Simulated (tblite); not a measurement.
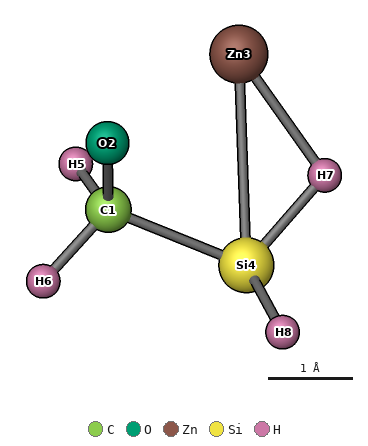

The input geometry (ball-and-stick view, seen at a tilt; atoms are numbered from 1 in the order of the input). Sticks mark near contacts.

# CH$_{4}$OSiZn: geometry relaxation (part 1 of 2)

- system: CH$_{4}$OSiZn
- method: GFN1-xTB, R-SCC (tblite 0.8.0)

The geometry: force field.

The program's output:
```
Step     Time          Energy          fmax
BFGS:    0 17:44:08     -312.567291        4.649049
BFGS:    1 17:44:08     -313.019442        2.004968
BFGS:    2 17:44:08     -313.446809        2.076566
BFGS:    3 17:44:08     -313.937245        2.630151
BFGS:    4 17:44:08     -314.765835        4.045775
BFGS:    5 17:44:08     -315.407982        4.382039
BFGS:    6 17:44:08     -315.261767        4.948553
BFGS:    7 17:44:08     -315.956322        4.199599
BFGS:    8 17:44:08     -316.409031        3.750567
BFGS:    9 17:44:09     -316.824495        3.056032
BFGS:   10 17:44:09     -317.091634        1.634583
BFGS:   11 17:44:09     -317.251959        1.101571
BFGS:   12 17:44:09     -317.288144        0.499891
BFGS:   13 17:44:09     -317.315888        0.544413
BFGS:   14 17:44:09     -317.334436        0.492920
BFGS:   15 17:44:09     -317.351623        0.316304
BFGS:   16 17:44:09     -317.364833        0.427780
BFGS:   17 17:44:09     -317.380647        0.460137
BFGS:   18 17:44:09     -317.397361        0.450670
BFGS:   19 17:44:09     -317.412936        0.396996
BFGS:   20 17:44:09     -317.424299        0.252108
BFGS:   21 17:44:09     -317.430729        0.314560
BFGS:   22 17:44:09     -317.434718        0.233464
BFGS:   23 17:44:09     -317.438486        0.196574
BFGS:   24 17:44:09     -317.441765        0.225158
BFGS:   25 17:44:09     -317.445248        0.268944
BFGS:   26 17:44:09     -317.448704        0.269275
BFGS:   27 17:44:09     -317.450995        0.153603
BFGS:   28 17:44:09     -317.452229        0.124606
BFGS:   29 17:44:09     -317.453069        0.098064
BFGS:   30 17:44:09     -317.453709        0.091216
BFGS:   31 17:44:09     -317.454135        0.053959
BFGS:   32 17:44:09     -317.454325        0.032315
BFGS:   33 17:44:09     -317.454419        0.032568
BFGS:   34 17:44:09     -317.454547        0.039010
BFGS:   35 17:44:09     -317.454774        0.054754
BFGS:   36 17:44:09     -317.455126        0.071234
BFGS:   37 17:44:09     -317.455479        0.058019
BFGS:   38 17:44:09     -317.455710        0.043493
BFGS:   39 17:44:09     -317.455865        0.044269
BFGS:   40 17:44:09     -317.456088        0.077033
BFGS:   41 17:44:09     -317.456513        0.121507
BFGS:   42 17:44:09     -317.457246        0.155198
BFGS:   43 17:44:09     -317.458017        0.126016
BFGS:   44 17:44:09     -317.458472        0.053324
BFGS:   45 17:44:09     -317.458669        0.039588
BFGS:   46 17:44:09     -317.458838        0.057246
BFGS:   47 17:44:09     -317.459214        0.109403
BFGS:   48 17:44:09     -317.459885        0.160930
BFGS:   49 17:44:09     -317.460772        0.161833
BFGS:   50 17:44:09     -317.461431        0.097120
BFGS:   51 17:44:09     -317.461649        0.021519
BFGS:   52 17:44:09     -317.461676        0.010679
BFGS:   53 17:44:09     -317.461685        0.011495
BFGS:   54 17:44:09     -317.461707        0.011482
BFGS:   55 17:44:09     -317.461734        0.014258
BFGS:   56 17:44:09     -317.461763        0.019082
BFGS:   57 17:44:09     -317.461785        0.019269
BFGS:   58 17:44:09     -317.461803        0.017222
BFGS:   59 17:44:09     -317.461825        0.014302
BFGS:   60 17:44:09     -317.461847        0.012372
BFGS:   61 17:44:09     -317.461860        0.007452
BFGS:   62 17:44:09     -317.461863        0.003460
converged: True after 62 steps
Final positions (angstrom):
C     -0.278695    -0.117544     0.041573
O      1.055991     0.245079    -0.650796
Zn     1.137249     2.930622     0.903804
Si    -0.190202     0.647160    -1.614485
H     -0.345729     0.440734     0.980273
H     -0.284967    -1.188615     0.244927
H     -0.436459     2.059391    -1.773057
H     -0.348965    -0.161039    -2.791860
Potential energy: -11.666508 Eh
Dipole: 2.8313 D
C1 +0.0751
O2 -0.4260
Zn3 -0.0294
Si4 +0.3820
H5 +0.0357
H6 +0.0366
H7 -0.0342
H8 -0.0398
-------------------------------------
 Mode    Frequency        Intensity
  #    meV     cm^-1   (D/Å)^2 amu^-1
-------------------------------------
  0    0.5i      3.9i     0.0728
  1    0.3i      2.4i     0.0073
  2    0.1i      0.9i     0.0012
  3    0.0i      0.3i     0.0002
  4    0.0i      0.1i     0.0001
  5    0.3       2.3      0.0317
  6    2.5      20.4      0.2913
  7    9.5      76.6      0.0780
  8   10.7      86.0      0.1502
  9   50.9     410.9      0.0631
 10   70.4     568.1      2.2651
 11   71.4     575.8      1.8912
 12   81.6     657.8      4.8055
 13   87.6     706.4      8.0863
 14   95.9     773.8      0.4974
 15  105.1     848.0      4.2168
 16  126.0    1016.6      5.4167
 17  134.5    1084.8      0.2583
 18  138.4    1116.5      0.0134
 19  175.7    1416.8      0.2126
 20  277.7    2239.9      6.2847
 21  284.2    2292.0      4.1768
 22  369.4    2979.3      0.5480
 23  377.3    3043.2      0.4630
-------------------------------------
Zero-point energy: 1.235 eV
Static dipole moment: 2.831 D
Maximum force on atom in `equilibrium`: 0.0035 eV/Å

Enthalpy components at T = 298.15 K:
===============================
Enthalpy components at T = 298.15 K:
===============================
E_pot               -317.462 eV
E_ZPE                  1.234 eV
Cv_trans (0->T)        0.039 eV
Cv_rot (0->T)          0.039 eV
Cv_vib (0->T)          0.097 eV
-------------------------------
U                   -316.053 eV
===============================
(C_v -> C_p)           0.026 eV
-------------------------------
H                   -316.027 eV
===============================

Entropy components at T = 298.15 K and P = 100000.0 Pa:
=================================================
{"":15s}{"S":13s}     {"T*S:13s}
S_trans (1 bar)    0.0017528 eV/K        0.523 eV
S_rot              0.0011902 eV/K        0.355 eV
S_elec             0.0000000 eV/K        0.000 eV
S_vib              0.0007603 eV/K        0.227 eV
S (1 bar -> P)    -0.0000000 eV/K       -0.000 eV
-------------------------------------------------
S                  0.0037034 eV/K        1.104 eV
=================================================

Free energy components at T = 298.15 K and P = 100000.0 Pa:
=======================
    H       -316.027 eV
 -T*S         -1.104 eV
-----------------------
    G       -317.131 eV
=======================
```

Trajectory as extended XYZ (Å, eV, eV/Å), 27 of the 63 frames kept, from step=0 to step=62:
```
8
Properties=species:S:1:pos:R:3:forces:R:3 step=0 energy=-312.56729
C     0.0000    0.0000    0.0000    1.0202  -3.8244   2.4386
O     1.3968    0.0000    0.0000   -1.6852   0.8810  -1.4553
Zn    0.7319    2.3474    0.0000    1.2657   1.3356   1.1599
Si   -0.6871    0.8441   -1.4548    0.8277  -0.2106  -2.0070
H    -0.3997    0.4395    0.9227   -0.3172  -0.1831   0.6538
H    -0.3123   -1.1349    0.0318   -0.1348   1.3081   0.0565
H    -0.2504    2.2176   -1.4872   -0.8142   0.5548  -1.0350
H    -0.1711    0.1421   -2.6722   -0.1622   0.1386   0.1885
8
Properties=species:S:1:pos:R:3:forces:R:3 step=2 energy=-313.44681
C     0.0274   -0.1228    0.0907   -0.5873   1.3384   0.4849
O     1.3281    0.0334   -0.0741   -0.2579   0.2033  -1.5390
Zn    0.7888    2.4135    0.0580    0.6946   1.1213   1.0257
Si   -0.6366    0.8296   -1.5085    1.1737  -0.1387   1.0840
H    -0.4129    0.4264    0.9517   -0.0519  -0.4260   0.4407
H    -0.3239   -1.1091    0.0398   -0.6743  -1.9395   0.3093
H    -0.2897    2.2396   -1.5431   -0.6147   0.0207  -1.1940
H    -0.1730    0.1452   -2.6741    0.3179  -0.1794  -0.6115
8
Properties=species:S:1:pos:R:3:forces:R:3 step=5 energy=-315.40798
C     0.0031   -0.3189    0.3629   -1.4930   2.5510  -3.2351
O     1.0813    0.1657   -0.4958   -1.5087   0.3371  -1.0878
Zn    1.0330    2.7376    0.3469    0.0207   0.3749   0.2744
Si   -0.3250    0.7680   -1.4893    2.0977  -0.3067   2.9619
H    -0.4465    0.3380    1.1055    0.6335  -0.3055   0.3249
H    -0.4282   -1.2537    0.1046    0.1592  -0.9300   0.4114
H    -0.4731    2.2927   -1.8415    0.0741  -1.3413   0.4199
H    -0.1364    0.1264   -2.7529    0.0165  -0.3795  -0.0697
8
Properties=species:S:1:pos:R:3:forces:R:3 step=7 energy=-315.95632
C    -0.0243   -0.2835    0.3149   -2.6102   1.4329  -2.9615
O     1.0583    0.1719   -0.5202   -0.2028   0.3913  -0.8814
Zn    1.0475    2.7627    0.3680    0.0132   0.3231   0.2409
Si   -0.2904    0.7687   -1.4549    1.4326  -0.4674   1.7862
H    -0.4356    0.3276    1.1162    0.7537  -0.2903   0.3064
H    -0.4300   -1.2748    0.1151    0.5979  -0.0703   0.5919
H    -0.4798    2.2643   -1.8439    0.1201  -1.1547   0.5199
H    -0.1376    0.1189   -2.7548   -0.1044  -0.1646   0.3975
8
Properties=species:S:1:pos:R:3:forces:R:3 step=10 energy=-317.09163
C    -0.1986   -0.1836    0.1357   -1.0484  -0.0662  -0.0621
O     1.0912    0.1733   -0.5246   -1.0131   0.3244  -0.5181
Zn    1.0464    2.7843    0.3839    0.0490   0.3001   0.2609
Si   -0.2417    0.7768   -1.4165    1.5242  -0.4122  -0.4228
H    -0.3779    0.3016    1.1141    0.4673  -0.3639  -0.2407
H    -0.3892   -1.2723    0.1513    0.3408   0.4414   0.2443
H    -0.4666    2.1688   -1.7876   -0.1005  -0.0706   0.3433
H    -0.1553    0.1068   -2.7160   -0.2194  -0.1530   0.3951
8
Properties=species:S:1:pos:R:3:forces:R:3 step=12 energy=-317.28814
C    -0.2857   -0.1769    0.1128   -0.0137   0.0389  -0.1377
O     1.0640    0.1851   -0.5626   -0.0741  -0.1496   0.4347
Zn    1.0727    2.8365    0.4290    0.0366   0.2285   0.1979
Si   -0.1694    0.7765   -1.4438    0.0825  -0.1794  -0.4592
H    -0.3469    0.2716    1.1143    0.1447  -0.0848  -0.2095
H    -0.3765   -1.2686    0.1757    0.0720   0.2528   0.0051
H    -0.4834    2.1395   -1.7838   -0.0510   0.2517   0.3185
H    -0.1665    0.0920   -2.7012   -0.1970  -0.3581  -0.1496
8
Properties=species:S:1:pos:R:3:forces:R:3 step=14 energy=-317.33444
C    -0.3150   -0.1642    0.0914    0.3177  -0.0571   0.0064
O     1.0586    0.1774   -0.5398   -0.1597   0.0915  -0.1267
Zn    1.0744    2.8571    0.4467    0.0468   0.2112   0.1900
Si   -0.1471    0.7667   -1.4749    0.1341  -0.0591   0.0887
H    -0.3281    0.2610    1.0965   -0.1288   0.1448   0.0047
H    -0.3662   -1.2503    0.1809   -0.1285  -0.0218  -0.0842
H    -0.4855    2.1458   -1.7528    0.0350   0.0546   0.2319
H    -0.1829    0.0623   -2.7077   -0.1167  -0.3642  -0.3110
8
Properties=species:S:1:pos:R:3:forces:R:3 step=17 energy=-317.38065
C    -0.3053   -0.1610    0.0790   -0.0833   0.0431   0.0114
O     1.0513    0.1811   -0.5410    0.4089   0.0713  -0.1985
Zn    1.0931    2.9207    0.5036    0.0435   0.1444   0.1497
Si   -0.1245    0.7463   -1.5119   -0.3733  -0.1013  -0.1244
H    -0.3307    0.2690    1.0847   -0.1348   0.1368  -0.0754
H    -0.3773   -1.2449    0.1752   -0.0346  -0.0707  -0.0802
H    -0.4849    2.1548   -1.7007    0.1886  -0.3239   0.1013
H    -0.2135   -0.0102   -2.7485   -0.0150   0.1002   0.2162
8
Properties=species:S:1:pos:R:3:forces:R:3 step=19 energy=-317.41294
C    -0.2956   -0.1584    0.0700   -0.1105  -0.0335  -0.0342
O     1.0679    0.1961   -0.5710    0.0304  -0.0537   0.0380
Zn    1.1124    2.9843    0.5623    0.0369   0.0893   0.1134
Si   -0.1306    0.7188   -1.5368   -0.2643  -0.2001  -0.0969
H    -0.3487    0.2910    1.0718    0.0159   0.0078  -0.2568
H    -0.3915   -1.2481    0.1623    0.1589   0.1780  -0.0289
H    -0.4675    2.1322   -1.6522    0.1436  -0.2348  -0.0451
H    -0.2383   -0.0601   -2.7660   -0.0108   0.2470   0.3106
8
Properties=species:S:1:pos:R:3:forces:R:3 step=21 energy=-317.43073
C    -0.3014   -0.1561    0.0596    0.0693  -0.0767  -0.0560
O     1.0751    0.2026   -0.5896   -0.2767  -0.0966   0.1143
Zn    1.1240    3.0230    0.6000    0.0306   0.0565   0.0889
Si   -0.1427    0.6947   -1.5489   -0.0124  -0.0403   0.0784
H    -0.3566    0.3039    1.0509    0.0255   0.0392  -0.1247
H    -0.3889   -1.2421    0.1549    0.1640   0.0664   0.0220
H    -0.4489    2.1033   -1.6283    0.0533  -0.0067  -0.1141
H    -0.2524   -0.0735   -2.7583   -0.0536   0.0582  -0.0088
8
Properties=species:S:1:pos:R:3:forces:R:3 step=24 energy=-317.44176
C    -0.3016   -0.1623    0.0515   -0.0775  -0.0049   0.0418
O     1.0566    0.1943   -0.5875    0.1479  -0.0149   0.0070
Zn    1.1365    3.0557    0.6362    0.0180   0.0218   0.0613
Si   -0.1537    0.6803   -1.5531   -0.0727   0.0906  -0.0453
H    -0.3590    0.3161    1.0286   -0.0450   0.0549   0.0651
H    -0.3694   -1.2404    0.1559    0.0532  -0.1982   0.0927
H    -0.4336    2.0896   -1.6312    0.0252   0.0798  -0.0998
H    -0.2676   -0.0776   -2.7601   -0.0491  -0.0290  -0.1227
8
Properties=species:S:1:pos:R:3:forces:R:3 step=26 energy=-317.44870
C    -0.3026   -0.1733    0.0501   -0.1186   0.0187   0.0338
O     1.0460    0.1895   -0.5922    0.2656   0.0364  -0.0253
Zn    1.1532    3.0916    0.6777    0.0050  -0.0102   0.0337
Si   -0.1640    0.6722   -1.5593   -0.0947  -0.0244  -0.1047
H    -0.3670    0.3307    1.0179   -0.0450  -0.0691   0.0050
H    -0.3510   -1.2549    0.1649    0.0041  -0.0466   0.1206
H    -0.4211    2.0861   -1.6443    0.0125   0.0594  -0.0660
H    -0.2854   -0.0861   -2.7744   -0.0289   0.0358   0.0028
8
Properties=species:S:1:pos:R:3:forces:R:3 step=29 energy=-317.45307
C    -0.3093   -0.1808    0.0493    0.0867   0.0056  -0.0455
O     1.0495    0.1913   -0.6005   -0.0538   0.0288   0.0030
Zn    1.1643    3.1103    0.7046   -0.0021  -0.0254   0.0181
Si   -0.1710    0.6663   -1.5638    0.0319  -0.0029   0.0107
H    -0.3754    0.3309    1.0133   -0.0265  -0.0599  -0.0150
H    -0.3383   -1.2646    0.1831   -0.0104   0.0818   0.0507
H    -0.4138    2.0869   -1.6635    0.0050  -0.0306  -0.0173
H    -0.2978   -0.0844   -2.7820   -0.0308   0.0027  -0.0047
8
Properties=species:S:1:pos:R:3:forces:R:3 step=31 energy=-317.45414
C    -0.3069   -0.1812    0.0464    0.0479   0.0101  -0.0058
O     1.0504    0.1940   -0.6021   -0.0509   0.0159   0.0080
Zn    1.1667    3.1126    0.7126   -0.0039  -0.0279   0.0146
Si   -0.1715    0.6645   -1.5661    0.0308   0.0282   0.0028
H    -0.3794    0.3255    1.0111   -0.0107   0.0183   0.0134
H    -0.3361   -1.2615    0.1923    0.0070   0.0062  -0.0064
H    -0.4117    2.0856   -1.6698    0.0032  -0.0341  -0.0067
H    -0.3033   -0.0837   -2.7841   -0.0236  -0.0167  -0.0198
8
Properties=species:S:1:pos:R:3:forces:R:3 step=33 energy=-317.45442
C    -0.3040   -0.1809    0.0454   -0.0170   0.0100   0.0146
O     1.0492    0.1953   -0.6020    0.0138   0.0162   0.0009
Zn    1.1679    3.1142    0.7181   -0.0047  -0.0295   0.0129
Si   -0.1715    0.6639   -1.5680    0.0073  -0.0074  -0.0112
H    -0.3816    0.3259    1.0099    0.0003   0.0264   0.0088
H    -0.3347   -1.2606    0.1943    0.0152  -0.0044  -0.0161
H    -0.4101    2.0836   -1.6711   -0.0009  -0.0053  -0.0100
H    -0.3071   -0.0856   -2.7862   -0.0139  -0.0060   0.0000
8
Properties=species:S:1:pos:R:3:forces:R:3 step=36 energy=-317.45513
C    -0.3009   -0.1764    0.0469   -0.0493   0.0028  -0.0014
O     1.0502    0.2029   -0.5993    0.0380   0.0143  -0.0253
Zn    1.1660    3.1010    0.7271   -0.0045  -0.0255   0.0141
Si   -0.1691    0.6624   -1.5718   -0.0147  -0.0651   0.0248
H    -0.3855    0.3329    1.0109    0.0154  -0.0007  -0.0258
H    -0.3275   -1.2575    0.1941    0.0111   0.0313   0.0010
H    -0.4078    2.0789   -1.6782   -0.0073   0.0481  -0.0138
H    -0.3172   -0.0885   -2.7893    0.0114  -0.0052   0.0264
```

The tblite run behind this (8 atoms in its input) needed 1.4 s (wall time) on one thread of Arm Neoverse V1. The host was shared with other jobs.
